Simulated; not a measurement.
# hcp Ti(0001) / hcp Zr(0001) interface: specific resistance, part 2 of 3

Aim: the specific resistance of the hcp Ti(0001) / hcp Zr(0001) interface.

unnamed code; plane-wave DFT, PBE, PAW files; ballistic transport by layer matching (Landauer), zero bias; PAW set soft_1 (the session's first sound run).

So far, twice the interface resistance (2AR, or 2AR* for magnets) (fΩ m²): step 3 (resistance: PBE) 6.59; step 5 (least span asked of the mesh across the current 40 Å) 7.96.

## (6) Transmission: LDA

The functional changes to LDA at the same atoms, which shifts d bands against the Fermi level. To save time only the energies from -0.06 to 0.06 eV are solved. The mesh is 46×46 and the cutoff, the files' own for this level, 420 eV.

This step: plane-wave DFT, LDA, PAW files; ballistic transport by layer matching (Landauer), zero bias; PAW set soft_1.

Input file input.yaml:

```yaml
crystal:
  lattice:
    - [3.091, 0.0, 0.0]
    - [-1.5455, 2.6768845231, 0.0]
    - [0.0, 0.0, 59.3731152316]
  atoms:
    - { symbol: Ti, position: [0.0, 0.0, 0.0168426399] }
    - { symbol: Ti, position: [0.3333333333, 0.6666666667, 0.0527868111] }
    - { symbol: Ti, position: [0.0, 0.0, 0.0887309823] }
    - { symbol: Ti, position: [0.3333333333, 0.6666666667, 0.1246751535] }
    - { symbol: Ti, position: [0.0, 0.0, 0.1606193247] }
    - { symbol: Ti, position: [0.3333333333, 0.6666666667, 0.1965634959] }
    - { symbol: Ti, position: [0.0, 0.0, 0.2325076671] }
    - { symbol: Ti, position: [0.3333333333, 0.6666666667, 0.2684518383] }
    - { symbol: Ti, position: [0.0, 0.0, 0.3043960095] }
    - { symbol: Ti, position: [0.3333333333, 0.6666666667, 0.3403401806] }
    - { symbol: Ti, position: [0.0, 0.0, 0.3762843518] }
    - { symbol: Ti, position: [0.3333333333, 0.6666666667, 0.412228523] }
    - { symbol: Zr, position: [0.0, 0.0, 0.4538951897] }
    - { symbol: Zr, position: [0.3333333333, 0.6666666667, 0.5012843518] }
    - { symbol: Zr, position: [0.0, 0.0, 0.548673514] }
    - { symbol: Zr, position: [0.3333333333, 0.6666666667, 0.5960626761] }
    - { symbol: Zr, position: [0.0, 0.0, 0.6434518383] }
    - { symbol: Zr, position: [0.3333333333, 0.6666666667, 0.6908410004] }
    - { symbol: Zr, position: [0.0, 0.0, 0.7382301625] }
    - { symbol: Zr, position: [0.3333333333, 0.6666666667, 0.7856193247] }
    - { symbol: Zr, position: [0.0, 0.0, 0.8330084868] }
    - { symbol: Zr, position: [0.3333333333, 0.6666666667, 0.880397649] }
    - { symbol: Zr, position: [0.0, 0.0, 0.9277868111] }
    - { symbol: Zr, position: [0.3333333333, 0.6666666667, 0.9751759732] }
kpoints:
  mp_grid: { grid: [14, 14, 1] }
hamiltonian:
  xc: lda
  pseudopotentials: { kind: paw, paw: { folder: soft_1 }, xc_functional: pbe }
scf:
  occupations: { method: fermi_dirac, width: 0.1 }
output:
  transmission:
    leads: [[5, 7], [17, 19]]
    kmesh: [46, 46]
    e_range: [-0.06, 0.06]
    de: 0.04
  write_potential: true
  write_density: true
  volumetric_format: npy
```

Command:

```console
$ dft run input.yaml --threads 4 --pin off --max-ram 15360MiB --backend cpu --events-out ev --progress --plain --runs-dir out
```

Numbers of over 12 decimals in the logs are rounded to 6 here.

What it wrote:

```text
[...]
Crystal: 24 atoms, lattice volume = 491.268 Å³
Basis set: ecut = 420 eV, 9535 PW (Γ)
Bands: 173, of which v1, the nominal top of the filled ones, is band 144 counted from 1 (143 counted from 0)
Symmetry: 12 space group operations
[...]
k-points: 24 of 196
[...]
SCF iter   1: F=—  HF=-78336.829537 eV  |F-HF|=—  |Δ(HF+E_count)|=         —  Δρ=5.27e-2  dr2=1.60e2  ethr=3.10e-3  ⟨swp⟩=7.8  Hψ=15461  notcnv=0
[...]
SCF iter  10: F=-78331.776397 eV  HF=-78331.776397 eV  |F-HF|=2.45e-8  |Δ(HF+E_count)|=   1.44e-9  Δρ=1.22e-6  dr2=2.58e-8  ethr=3.47e-11  ⟨swp⟩=8.8  Hψ=11179  notcnv=0
SCF 1 converged in 10 iterations: F = -78331.776397 eV  dr2 = 2.58e-8
[...]
transmission: 1040 of 10400 steps passed
transmission: 2080 of 10400 steps passed
[...]
transmission: 10400 of 10400 steps passed
SCF converged after 10 iterations
Free energy (F): -78331.776397 eV
[...]
Internal energy: -78330.768189 eV  (E = F + TS)
E sigma→0 (E₀):  -78331.272293 eV
Entropy (-TS):   -1.008208 eV (-42.009 meV/atom)
Fermi energy:    13.181708 eV
[...]
--- Band table (eV; the first three rows and the last of 24) ---
  k-point 0: bands = [... 140 lower, 13.5554, 13.5591, 13.5591, 13.5989, 13.6242, 13.7206, 13.7206, 13.7272, ... 25 higher]
  k-point 1: bands = [... 140 lower, 13.4772, 13.4832, 13.5094, 13.5824, 13.6082, 13.6120, 13.6195, 13.7101, ... 25 higher]
  k-point 2: bands = [... 140 lower, 13.3468, 13.3944, 13.5062, 13.5197, 13.5325, 13.5356, 13.5362, 13.6061, ... 25 higher]
  k-point 23: bands = [... 140 lower, 12.4189, 12.4277, 12.5048, 12.6200, 13.0750, 13.0759, 13.1596, 13.1633, ... 25 higher]
--- Transmission ---
  basis      : 73 plane waves across, 52 finite elements along
  points     : 200, standing for a mesh of 46 x 46
[...]
channels       : 5.912098e-1 a spin
[...]
slowest decay  : 0.0112 /Å at (0.2391, 0.2391)
[...]
channels       : 7.906427e-1 a spin
[...]
slowest decay  : 0.0081 /Å at (0.1522, 0.0870)
  junction   : crystal 0 to crystal 1, 13.44 to 39.61 Å
    transmission   : 2.146555e-1 a spin
[...]
```

The job ended after 1.7 min (4 threads of Arm Neoverse V1, shared host; peak memory 2.8 GiB; 6.4 min of CPU time).

This step gave:

* free energy: -78331.7764 eV
* energy at zero smearing: -78331.2723 eV
* Fermi energy: 13.18 eV
* step of the lead's potential: 4 meV

Per spin. Transmission, zone mean against energy, zero at the Fermi level:

| energy (eV) | transmission, zone mean |
| --- | --- |
| -0.0600 | 0.176 |
| -0.0200 | 0.215 |
| 0.0200 | 0.215 |
| 0.0600 | 0.239 |

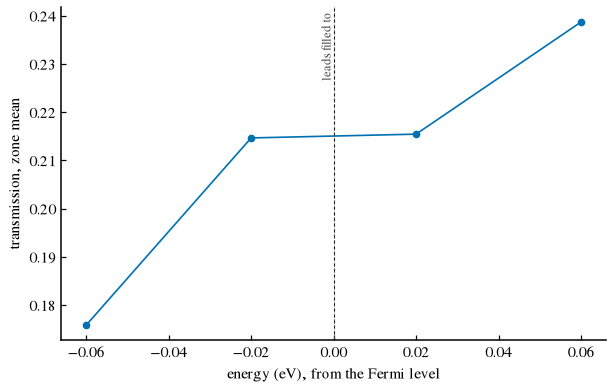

Transmission, zone mean against energy.

Over the solved energies the transmission per spin lies between 0.176 and 0.239, out of 0.634 channels of the lead on average (up to 0.778).

## (7) Resistance: LDA

This step: plane-wave DFT, LDA, PAW files; ballistic transport by layer matching (Landauer), zero bias; specific resistance of one interface, 1/T less the mean of the leads' 1/N; PAW set soft_1.

This step gave:

| Property | Result |
| --- | --- |
| area resistance | 3.499 fΩ m² |
| T over the leads' mean channel count | 0.3061 |
| twice the interface resistance (2AR, or 2AR* for magnets) | 6.998 fΩ m² |

Twice the interface resistance is 7.00 fΩ m² here, against 6.59 in the first run; 30.6 % of the two leads' mean channel count pass, 32.8 % before.

## (8) Transmission: r2SCAN, cutoff 500 eV

The same with r2SCAN, the dearer rung. To save time only the energies from -0.06 to 0.06 eV are solved. The mesh is 46×46 and the cutoff, the files' own for this level, 500 eV.

This step: plane-wave DFT, r2SCAN, PAW files; ballistic transport by layer matching (Landauer), zero bias; PAW set soft_1.

input.yaml: that of step 6 with these lines changed.

```diff
@@ -33,4 +33,4 @@
 hamiltonian:
-  xc: lda
-  pseudopotentials: { kind: paw, paw: { folder: soft_1 }, xc_functional: pbe }
+  xc: r2scan
+  pseudopotentials: { kind: paw, paw: { folder: soft_1 } }
 scf:
```

What it wrote:

```text
[...]
Crystal: 24 atoms, lattice volume = 491.268 Å³
Basis set: ecut = 500 eV, 12553 PW (Γ), exchange–correlation on 96×96×1800 points (64 copies of the dense FFT grid, shifted against one another)
Bands: 173, of which v1, the nominal top of the filled ones, is band 144 counted from 1 (143 counted from 0)
Symmetry: 12 space group operations
[...]
k-points: 24 of 196
[...]
SCF iter   1: F=—  HF=-80395.715670 eV  |F-HF|=—  |Δ(HF+E_count)|=         —  Δρ=6.02e-2  dr2=6.25e1  dr2_τ=6.88e-1  ethr=3.10e-3  ⟨swp⟩=7.8  Hψ=15878  notcnv=0
[...]
SCF iter  17: F=-80391.687529 eV  HF=-80391.687529 eV  |F-HF|=5.18e-8  |Δ(HF+E_count)|=   5.60e-9  Δρ=9.27e-7  dr2=5.32e-8  dr2_τ=2.22e-10  ethr=3.47e-11  ⟨swp⟩=1.0  Hψ=8813  notcnv=0
SCF 1 converged in 17 iterations: F = -80391.687529 eV  dr2 = 5.32e-8
[...]
transmission: 1000 of 10000 steps passed
transmission: 2000 of 10000 steps passed
[...]
transmission: 10000 of 10000 steps passed
SCF converged after 17 iterations
Free energy (F): -80391.687529 eV
[...]
Internal energy: -80390.847313 eV  (E = F + TS)
E sigma→0 (E₀):  -80391.267421 eV
Entropy (-TS):   -0.840216 eV (-35.009 meV/atom)
Fermi energy:    13.537369 eV
[...]
--- Band table (eV; the first three rows and the last of 24) ---
  k-point 0: bands = [... 140 lower, 13.8860, 13.9814, 13.9814, 13.9817, 13.9817, 14.1406, 14.1406, 14.1606, ... 25 higher]
  k-point 1: bands = [... 140 lower, 13.8611, 13.9002, 13.9051, 13.9703, 14.0063, 14.0378, 14.0463, 14.0567, ... 25 higher]
  k-point 2: bands = [... 140 lower, 13.7076, 13.7798, 13.8512, 13.9320, 13.9353, 13.9604, 13.9635, 13.9725, ... 25 higher]
  k-point 23: bands = [... 140 lower, 12.7283, 12.7287, 12.7536, 12.8507, 13.2645, 13.2668, 13.3992, 13.4041, ... 25 higher]
--- Transmission ---
  basis      : 85 plane waves across, 50 finite elements along
  points     : 200, standing for a mesh of 46 x 46
[...]
channels       : 5.217391e-1 a spin
[...]
slowest decay  : 0.0175 /Å at (0.1522, 0.0652)
[...]
channels       : 6.006616e-1 a spin
[...]
slowest decay  : 0.0052 /Å at (0.3913, 0.0652)
  junction   : crystal 0 to crystal 1, 13.44 to 39.61 Å
    transmission   : 2.309993e-1 a spin
[...]
```

Run time: 3.2 min. Hardware: 4 threads; peak memory 4.3 GiB; 12 min of CPU time.

This step gave:

* free energy: -80391.6875 eV
* energy at zero smearing: -80391.2674 eV
* Fermi energy: 13.54 eV
* step of the lead's potential: 4.1 meV
* step of the upper lead's potential: 0.7 meV

Per spin. Transmission, zone mean against energy, zero at the Fermi level:

| energy (eV) | transmission, zone mean |
| --- | --- |
| -0.0600 | 0.209 |
| -0.0200 | 0.231 |
| 0.0200 | 0.242 |
| 0.0600 | 0.261 |

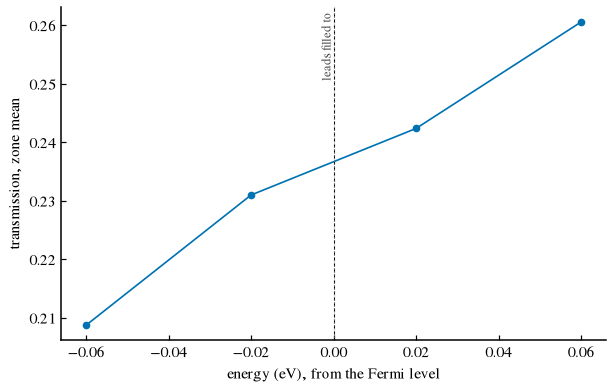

Transmission, zone mean against energy.

Over the solved energies the transmission per spin lies between 0.209 and 0.261, out of 0.564 channels of the lead on average (up to 0.665).

## (9) Resistance: r2SCAN

This step: plane-wave DFT, r2SCAN, PAW files; ballistic transport by layer matching (Landauer), zero bias; specific resistance of one interface, 1/T less the mean of the leads' 1/N; PAW set soft_1.

Numbers from this step:

```yaml
area_resistance: 2.762 fΩ m²
t_over_the_leads_mean_channel_count: 0.3885
twice_the_interface_resistance_2ar_or_2ar_star_for_magnets: 5.524 fΩ m²
```

Twice the interface resistance is 5.52 fΩ m² here, against 6.59 in the first run; 38.9 % of the two leads' mean channel count pass, 32.8 % before.

## (10) Transmission: PBE on the lower metal's lattice, k-mesh 15×15×1, in plane spacing 2.95 Å

The common lattice is now the lower metal's own, which puts all the misfit on the upper one. To save time only the energies from -0.06 to 0.06 eV are solved. The mesh is 48×48 and the cutoff, the files' own for this level, 420 eV.

This step: plane-wave DFT, PBE, PAW files; ballistic transport by layer matching (Landauer), zero bias; PAW set soft_1.

The cell differs from the one that the last finished run ended in (a 3.091 → 2.950 Å, b 3.091 → 2.950 Å, c 59.373 → 65.184 Å).

Input file input.yaml:

```yaml
crystal:
  lattice:
    - [2.95, 0.0, 0.0]
    - [-1.475, 2.5547749412, 0.0]
    - [0.0, 0.0, 65.1844213465]
  atoms:
    - { symbol: Ti, position: [0.0, 0.0, 0.0153410889] }
    - { symbol: Ti, position: [0.3333333333, 0.6666666667, 0.0512852601] }
    - { symbol: Ti, position: [0.0, 0.0, 0.0872294312] }
    - { symbol: Ti, position: [0.3333333333, 0.6666666667, 0.1231736024] }
    - { symbol: Ti, position: [0.0, 0.0, 0.1591177736] }
    - { symbol: Ti, position: [0.3333333333, 0.6666666667, 0.1950619448] }
    - { symbol: Ti, position: [0.0, 0.0, 0.231006116] }
    - { symbol: Ti, position: [0.3333333333, 0.6666666667, 0.2669502872] }
    - { symbol: Ti, position: [0.0, 0.0, 0.3028944584] }
    - { symbol: Ti, position: [0.3333333333, 0.6666666667, 0.3388386296] }
    - { symbol: Ti, position: [0.0, 0.0, 0.3747828008] }
    - { symbol: Ti, position: [0.3333333333, 0.6666666667, 0.410726972] }
    - { symbol: Zr, position: [0.0, 0.0, 0.4523936386] }
    - { symbol: Zr, position: [0.3333333333, 0.6666666667, 0.4997828008] }
    - { symbol: Zr, position: [0.0, 0.0, 0.5471719629] }
    - { symbol: Zr, position: [0.3333333333, 0.6666666667, 0.5945611251] }
    - { symbol: Zr, position: [0.0, 0.0, 0.6419502872] }
    - { symbol: Zr, position: [0.3333333333, 0.6666666667, 0.6893394493] }
    - { symbol: Zr, position: [0.0, 0.0, 0.7367286115] }
    - { symbol: Zr, position: [0.3333333333, 0.6666666667, 0.7841177736] }
    - { symbol: Zr, position: [0.0, 0.0, 0.8315069358] }
    - { symbol: Zr, position: [0.3333333333, 0.6666666667, 0.8788960979] }
    - { symbol: Zr, position: [0.0, 0.0, 0.9262852601] }
    - { symbol: Zr, position: [0.3333333333, 0.6666666667, 0.9736744222] }
kpoints:
  mp_grid: { grid: [15, 15, 1] }
hamiltonian:
  xc: pbe
  pseudopotentials: { kind: paw, paw: { folder: soft_1 } }
scf:
  occupations: { method: fermi_dirac, width: 0.1 }
output:
  transmission:
    leads: [[5, 7], [17, 19]]
    kmesh: [48, 48]
    e_range: [-0.06, 0.06]
    de: 0.04
  write_potential: true
  write_density: true
  volumetric_format: npy
```

What it wrote:

```text
[...]
Crystal: 24 atoms, lattice volume = 491.268 Å³
Basis set: ecut = 420 eV, 9445 PW (Γ)
Bands: 173, of which v1, the nominal top of the filled ones, is band 144 counted from 1 (143 counted from 0)
Symmetry: 12 space group operations
[...]
k-points: 27 of 225
[...]
SCF iter   1: F=—  HF=-80205.566555 eV  |F-HF|=—  |Δ(HF+E_count)|=         —  Δρ=5.86e-2  dr2=9.28e1  ethr=3.10e-3  ⟨swp⟩=7.3  Hψ=16802  notcnv=0
[...]
SCF iter  11: F=-80200.319414 eV  HF=-80200.319414 eV  |F-HF|=8.70e-9  |Δ(HF+E_count)|=   2.56e-8  Δρ=5.26e-7  dr2=9.29e-9  ethr=3.47e-11  ⟨swp⟩=7.7  Hψ=12284  notcnv=0
SCF 1 converged in 11 iterations: F = -80200.319414 eV  dr2 = 9.29e-9
[...]
transmission: 1092 of 10850 steps passed
transmission: 2176 of 10850 steps passed
[...]
transmission: 10850 of 10850 steps passed
SCF converged after 11 iterations
Free energy (F): -80200.319414 eV
[...]
Internal energy: -80199.480272 eV  (E = F + TS)
E sigma→0 (E₀):  -80199.899843 eV
Entropy (-TS):   -0.839142 eV (-34.964 meV/atom)
Fermi energy:    13.398064 eV
[...]
--- Band table (eV; the first three rows and the last of 27) ---
  k-point 0: bands = [... 140 lower, 14.0338, 14.0441, 14.0441, 14.0448, 14.0448, 14.0697, 14.0884, 14.0884, ... 25 higher]
  k-point 1: bands = [... 140 lower, 13.8905, 13.9336, 13.9357, 13.9492, 13.9708, 13.9946, 14.0663, 14.0919, ... 25 higher]
  k-point 2: bands = [... 140 lower, 13.6147, 13.6331, 13.6904, 13.7344, 13.8006, 13.8099, 13.9407, 13.9833, ... 25 higher]
  k-point 26: bands = [... 140 lower, 13.1684, 13.1684, 13.1841, 13.2162, 13.2218, 13.2218, 13.3016, 13.3016, ... 25 higher]
--- Transmission ---
  basis      : 61 plane waves across, 50 finite elements along
  points     : 217, standing for a mesh of 48 x 48
[...]
channels       : 6.241319e-1 a spin
[...]
slowest decay  : 0.0143 /Å at (0.2292, 0.2292)
[...]
channels       : 2.708333e-1 a spin
[...]
slowest decay  : 0.0091 /Å at (0.3750, 0.1042)
  junction   : crystal 0 to crystal 1, 14.58 to 40.30 Å
    transmission   : 4.733316e-2 a spin
[...]
```

It took 97 s on 4 threads; peak memory 2.9 GiB; 6.2 min of CPU time.

Numbers from this step:

```
free energy                        : -80200.3194 eV
energy at zero smearing            : -80199.8998 eV
Fermi energy                       : 13.40 eV
cell area                          : 7.537 Å²
step of the lead's potential       : 3.1 meV
step of the upper lead's potential : 11.9 meV
```

Per spin. The transmission, zone mean by energy, zero at the Fermi level:

| energy (eV) | transmission, zone mean |
| --- | --- |
| -0.0600 | 0.0469 |
| -0.0200 | 0.0473 |
| 0.0200 | 0.0396 |
| 0.0600 | 0.0542 |

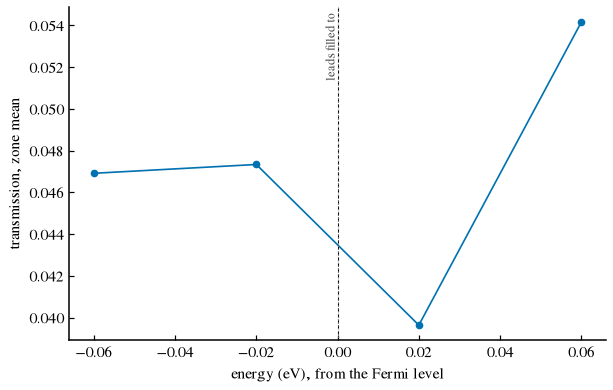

Transmission, zone mean against energy.

Over the solved energies the transmission per spin lies between 0.0396 and 0.0542, out of 0.637 channels of the lead on average (up to 0.677).

## (11) Resistance: PBE on the lower metal's lattice

This step: plane-wave DFT, PBE, PAW files; ballistic transport by layer matching (Landauer), zero bias; specific resistance of one interface, 1/T less the mean of the leads' 1/N; PAW set soft_1.

This step gave:

* area resistance: 17.90 fΩ m²
* T over the leads' mean channel count: 0.1072
* twice the interface resistance (2AR, or 2AR* for magnets): 35.81 fΩ m²

Twice the interface resistance is 35.8 fΩ m² here, against 6.59 in the first run; 10.7 % of the two leads' mean channel count pass, 32.8 % before.

(Continued in part 3 of 3.)

[Logs are printed without paths, hosts, clocks, repeated set-up lines and the standing remarks that a program may print on its own settings, such as how far it seeks lower states.]

[Hosts, paths, dates, database ids (printed as entryN), source tags and the programs' standing remarks are cut or masked in the printed files.]
